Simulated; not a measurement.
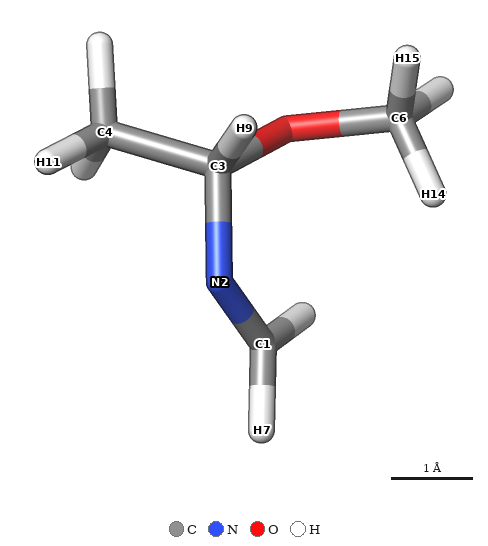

**Figure 1.** The input geometry (stick view, seen at a tilt; atoms are numbered from 1 in the order of the input). Bond lengths as drawn: C–C 1.52 Å, C–H 1.09 to 1.10 Å, C–N 1.28 to 1.47 Å and C–O 1.46 Å.

## Molecular dynamics, with input and output: C$_{4}$H$_{9}$NO (part 1 of 2)

- system: C$_{4}$H$_{9}$NO
- method: UKS r2SCAN/6-31G

It belongs to a series of runs on one base structure; here: dynamics from the start. Figures and captions count atoms from 1; the log counts them from 0 in places.

**Input file**
```yaml
crystal:
  periodic: [false, false, false]
  atoms:
    - { symbol: C, position_ang: [-1.412031, 0.136786, 1.427545] }
    - { symbol: "N", position_ang: [-1.15456, -0.750288, 0.535634] }
    - { symbol: C, position_ang: [0.057403, -0.615559, -0.287051] }
    - { symbol: C, position_ang: [1.073985, -1.655138, 0.159996] }
    - { symbol: O, position_ang: [0.729853, 0.67848, -0.201664] }
    - { symbol: C, position_ang: [0.116308, 1.705228, -1.035235] }
    - { symbol: H, position_ang: [-2.294728, 0.003002, 2.051391] }
    - { symbol: H, position_ang: [-0.784202, 1.018148, 1.603255] }
    - { symbol: H, position_ang: [-0.256904, -0.785689, -1.329172] }
    - { symbol: H, position_ang: [1.417142, -1.404299, 1.169674] }
    - { symbol: H, position_ang: [0.617469, -2.648795, 0.174515] }
    - { symbol: H, position_ang: [1.933173, -1.650877, -0.516652] }
    - { symbol: H, position_ang: [0.711603, 2.606616, -0.880605] }
    - { symbol: H, position_ang: [-0.926505, 1.895696, -0.746995] }
    - { symbol: H, position_ang: [0.150394, 1.416189, -2.095338] }
magnetization:
  spin_polarized: true
basis:
  gaussian: { orbitals: "6-31G" }
hamiltonian:
  xc: r2scan
md:
  timestep: 0.25
  n_steps: 52
  ensemble: nve
  temperature: 500.0
  initial_velocities: maxwell_boltzmann
  seed: 909131
```

Hardware: 2 threads of an Arm (aarch64) CPU, shared host.

Command:
```bash
dft run input.yaml --threads 2 --pin off --max-ram 3072MiB --backend cpu --events-out ev --progress --plain --runs-dir out
```

**Log**
```
Engine: dft, aarch64-unknown-linux-gnu
Functional definition: r2SCAN
  parameter k0 = 0.174
  parameter k1 = 0.065
  parameter a1 = 4.9479
  exchange = r2scan_x(k0 = k0, k1 = k1, a1 = a1)
  correlation = r2scan_c
1099 factors; integrals over basis functions are off by at most 1.8e-4 eV
mean field evaluation 1: about -7816.3616 eV, gradient 3.9e1 eV
mean field evaluation 2: about -7810.0960 eV, gradient 5.3e1 eV
mean field evaluation 4: about -7823.6723 eV, gradient 2.8e0 eV
mean field evaluation 8: about -7823.6963 eV, gradient 2.4e-1 eV
mean field evaluation 16: about -7823.6965 eV, gradient 4.8e-5 eV
mean field -7823.69654241 eV, -287.5155448414 hartree, gradient 4.8e-5 eV, S^2 0.000000; 0 other end points of the search recorded, 0 dependent functions left out
the calculation of the forces begins
reference -7823.69655075 eV, -287.5155451480 hartree; 24, 24 occupied and 48, 48 virtual orbitals, 1099 factors
md step     0: t =     0.00 fs  T =   500.0 K  F+E_penalty+E_count = -7823.69654241 eV  E_kin = 0.840190 eV  conserved = -7822.85635241 eV  (31 SCF iters)
these checks for a lower state are left out or cut short: starts, cluster_reference, orbital_swaps, neighbouring_geometries, increment
1099 factors; integrals over basis functions are off by at most 1.8e-4 eV
mean field -7823.68956628 eV, -287.5152884735 hartree, gradient 5.7e-6 eV, S^2 0.000000; 0 other end points of the search recorded, 0 dependent functions left out
[... from here on the field's lines of each further geometry are left out, up to the last ...]
md step     1: t =     0.25 fs  T =   495.8 K  F+E_penalty+E_count = -7823.68956628 eV  E_kin = 0.833209 eV  conserved = -7822.85635692 eV  (34 SCF iters)
md step     2: t =     0.50 fs  T =   483.5 K  F+E_penalty+E_count = -7823.66882106 eV  E_kin = 0.812523 eV  conserved = -7822.85629821 eV  (35 SCF iters)
md step     3: t =     0.75 fs  T =   463.7 K  F+E_penalty+E_count = -7823.63538098 eV  E_kin = 0.779206 eV  conserved = -7822.85617468 eV  (35 SCF iters)
md step     4: t =     1.00 fs  T =   437.6 K  F+E_penalty+E_count = -7823.59133791 eV  E_kin = 0.735347 eV  conserved = -7822.85599129 eV  (35 SCF iters)
md step     5: t =     1.25 fs  T =   407.0 K  F+E_penalty+E_count = -7823.53970664 eV  E_kin = 0.683945 eV  conserved = -7822.85576214 eV  (36 SCF iters)
md step     6: t =     1.50 fs  T =   374.1 K  F+E_penalty+E_count = -7823.48419702 eV  E_kin = 0.628687 eV  conserved = -7822.85550963 eV  (29 SCF iters)
md step     7: t =     1.75 fs  T =   341.3 K  F+E_penalty+E_count = -7823.42885882 eV  E_kin = 0.573596 eV  conserved = -7822.85526258 eV  (29 SCF iters)
md step     8: t =     2.00 fs  T =   311.0 K  F+E_penalty+E_count = -7823.37763154 eV  E_kin = 0.522580 eV  conserved = -7822.85505158 eV  (29 SCF iters)
md step     9: t =     2.25 fs  T =   285.0 K  F+E_penalty+E_count = -7823.33386658 eV  E_kin = 0.478963 eV  conserved = -7822.85490387 eV  (29 SCF iters)
md step    10: t =     2.50 fs  T =   264.9 K  F+E_penalty+E_count = -7823.29990662 eV  E_kin = 0.445069 eV  conserved = -7822.85483756 eV  (28 SCF iters)
md step    11: t =     2.75 fs  T =   251.1 K  F+E_penalty+E_count = -7823.27680833 eV  E_kin = 0.421951 eV  conserved = -7822.85485755 eV  (28 SCF iters)
md step    12: t =     3.00 fs  T =   243.6 K  F+E_penalty+E_count = -7823.26426687 eV  E_kin = 0.409312 eV  conserved = -7822.85495452 eV  (29 SCF iters)
md step    13: t =     3.25 fs  T =   241.4 K  F+E_penalty+E_count = -7823.26075521 eV  E_kin = 0.405647 eV  conserved = -7822.85510785 eV  (28 SCF iters)
md step    14: t =     3.50 fs  T =   243.1 K  F+E_penalty+E_count = -7823.26383905 eV  E_kin = 0.408549 eV  conserved = -7822.85529045 eV  (29 SCF iters)
md step    15: t =     3.75 fs  T =   247.0 K  F+E_penalty+E_count = -7823.27059343 eV  E_kin = 0.415119 eV  conserved = -7822.85547464 eV  (28 SCF iters)
md step    16: t =     4.00 fs  T =   251.4 K  F+E_penalty+E_count = -7823.27803356 eV  E_kin = 0.422397 eV  conserved = -7822.85563687 eV  (28 SCF iters)
md step    17: t =     4.25 fs  T =   254.5 K  F+E_penalty+E_count = -7823.28348579 eV  E_kin = 0.427725 eV  conserved = -7822.85576080 eV  (29 SCF iters)
md step    18: t =     4.50 fs  T =   255.3 K  F+E_penalty+E_count = -7823.28485210 eV  E_kin = 0.429014 eV  conserved = -7822.85583810 eV  (29 SCF iters)
md step    19: t =     4.75 fs  T =   252.9 K  F+E_penalty+E_count = -7823.28075301 eV  E_kin = 0.424885 eV  conserved = -7822.85586786 eV  (29 SCF iters)
md step    20: t =     5.00 fs  T =   246.8 K  F+E_penalty+E_count = -7823.27055900 eV  E_kin = 0.414705 eV  conserved = -7822.85585380 eV  (33 SCF iters)
md step    21: t =     5.25 fs  T =   237.2 K  F+E_penalty+E_count = -7823.25434084 eV  E_kin = 0.398538 eV  conserved = -7822.85580313 eV  (29 SCF iters)
md step    22: t =     5.50 fs  T =   224.4 K  F+E_penalty+E_count = -7823.23276671 eV  E_kin = 0.377042 eV  conserved = -7822.85572422 eV  (29 SCF iters)
md step    23: t =     5.75 fs  T =   209.1 K  F+E_penalty+E_count = -7823.20697647 eV  E_kin = 0.351351 eV  conserved = -7822.85562569 eV  (30 SCF iters)
md step    24: t =     6.00 fs  T =   192.2 K  F+E_penalty+E_count = -7823.17845183 eV  E_kin = 0.322937 eV  conserved = -7822.85551509 eV  (30 SCF iters)
md step    25: t =     6.25 fs  T =   174.7 K  F+E_penalty+E_count = -7823.14889566 eV  E_kin = 0.293497 eV  conserved = -7822.85539887 eV  (30 SCF iters)
md step    26: t =     6.50 fs  T =   157.6 K  F+E_penalty+E_count = -7823.12012500 eV  E_kin = 0.264842 eV  conserved = -7822.85528262 eV  (30 SCF iters)
md step    27: t =     6.75 fs  T =   142.1 K  F+E_penalty+E_count = -7823.09397707 eV  E_kin = 0.238806 eV  conserved = -7822.85517126 eV  (29 SCF iters)
md step    28: t =     7.00 fs  T =   129.2 K  F+E_penalty+E_count = -7823.07222485 eV  E_kin = 0.217155 eV  conserved = -7822.85506940 eV  (28 SCF iters)
md step    29: t =     7.25 fs  T =   119.9 K  F+E_penalty+E_count = -7823.05649792 eV  E_kin = 0.201516 eV  conserved = -7822.85498150 eV  (29 SCF iters)
md step    30: t =     7.50 fs  T =   115.0 K  F+E_penalty+E_count = -7823.04820518 eV  E_kin = 0.193293 eV  conserved = -7822.85491252 eV  (28 SCF iters)
md step    31: t =     7.75 fs  T =   115.2 K  F+E_penalty+E_count = -7823.04845608 eV  E_kin = 0.193589 eV  conserved = -7822.85486669 eV  (29 SCF iters)
md step    32: t =     8.00 fs  T =   120.9 K  F+E_penalty+E_count = -7823.05798580 eV  E_kin = 0.203137 eV  conserved = -7822.85484837 eV  (29 SCF iters)
md step    33: t =     8.25 fs  T =   132.2 K  F+E_penalty+E_count = -7823.07708532 eV  E_kin = 0.222224 eV  conserved = -7822.85486139 eV  (29 SCF iters)
md step    34: t =     8.50 fs  T =   149.2 K  F+E_penalty+E_count = -7823.10554432 eV  E_kin = 0.250637 eV  conserved = -7822.85490776 eV  (29 SCF iters)
md step    35: t =     8.75 fs  T =   171.2 K  F+E_penalty+E_count = -7823.14261785 eV  E_kin = 0.287630 eV  conserved = -7822.85498832 eV  (29 SCF iters)
md step    36: t =     9.00 fs  T =   197.5 K  F+E_penalty+E_count = -7823.18702042 eV  E_kin = 0.331919 eV  conserved = -7822.85510128 eV  (28 SCF iters)
md step    37: t =     9.25 fs  T =   227.2 K  F+E_penalty+E_count = -7823.23695758 eV  E_kin = 0.381715 eV  conserved = -7822.85524235 eV  (29 SCF iters)
md step    38: t =     9.50 fs  T =   258.7 K  F+E_penalty+E_count = -7823.29019632 eV  E_kin = 0.434791 eV  conserved = -7822.85540488 eV  (29 SCF iters)
md step    39: t =     9.75 fs  T =   290.8 K  F+E_penalty+E_count = -7823.34417418 eV  E_kin = 0.488594 eV  conserved = -7822.85558007 eV  (29 SCF iters)
md step    40: t =    10.00 fs  T =   321.6 K  F+E_penalty+E_count = -7823.39614364 eV  E_kin = 0.540386 eV  conserved = -7822.85575727 eV  (29 SCF iters)
md step    41: t =    10.25 fs  T =   349.6 K  F+E_penalty+E_count = -7823.44334530 eV  E_kin = 0.587421 eV  conserved = -7822.85592400 eV  (35 SCF iters)
md step    42: t =    10.50 fs  T =   373.2 K  F+E_penalty+E_count = -7823.48320311 eV  E_kin = 0.627136 eV  conserved = -7822.85606728 eV  (36 SCF iters)
md step    43: t =    10.75 fs  T =   391.2 K  F+E_penalty+E_count = -7823.51352888 eV  E_kin = 0.657354 eV  conserved = -7822.85617442 eV  (34 SCF iters)
md step    44: t =    11.00 fs  T =   402.6 K  F+E_penalty+E_count = -7823.53272383 eV  E_kin = 0.676490 eV  conserved = -7822.85623361 eV  (35 SCF iters)
md step    45: t =    11.25 fs  T =   406.9 K  F+E_penalty+E_count = -7823.53996028 eV  E_kin = 0.683725 eV  conserved = -7822.85623534 eV  (35 SCF iters)
md step    46: t =    11.50 fs  T =   404.2 K  F+E_penalty+E_count = -7823.53532064 eV  E_kin = 0.679146 eV  conserved = -7822.85617483 eV  (35 SCF iters)
md step    47: t =    11.75 fs  T =   395.0 K  F+E_penalty+E_count = -7823.51986490 eV  E_kin = 0.663812 eV  conserved = -7822.85605331 eV  (35 SCF iters)
md step    48: t =    12.00 fs  T =   380.7 K  F+E_penalty+E_count = -7823.49560143 eV  E_kin = 0.639722 eV  conserved = -7822.85587963 eV  (35 SCF iters)
md step    49: t =    12.25 fs  T =   362.8 K  F+E_penalty+E_count = -7823.46533918 eV  E_kin = 0.609668 eV  conserved = -7822.85567080 eV  (29 SCF iters)
md step    50: t =    12.50 fs  T =   343.4 K  F+E_penalty+E_count = -7823.43241533 eV  E_kin = 0.576964 eV  conserved = -7822.85545119 eV  (29 SCF iters)
md step    51: t =    12.75 fs  T =   324.4 K  F+E_penalty+E_count = -7823.40031703 eV  E_kin = 0.545068 eV  conserved = -7822.85524879 eV  (29 SCF iters)
the calculation of the forces begins
reference -7823.37225635 eV, -287.5036275488 hartree; 24, 24 occupied and 48, 48 virtual orbitals, 1099 factors
1099 factors; integrals over basis functions are off by at most 1.8e-4 eV
mean field evaluation 384: about -7822.0064 eV, gradient 1.7e1 eV
mean field -7823.37224805 eV, -287.5036272438 hartree, gradient 2.7e-5 eV, S^2 0.000000; 1 other end points of the search recorded, 0 dependent functions left out
the calculation of the forces begins
reference -7823.37225635 eV, -287.5036275488 hartree; 24, 24 occupied and 48, 48 virtual orbitals, 1099 factors
md step    52: t =    13.00 fs  T =   307.8 K  F+E_penalty+E_count = -7823.37224805 eV  E_kin = 0.517158 eV  conserved = -7822.85509015 eV  (32 SCF iters)
```

Run time: the r2SCAN/6-31G dynamics run behind this (15 atoms in its input) took 20 min on 2 threads (processor not recorded). The program was a development build.
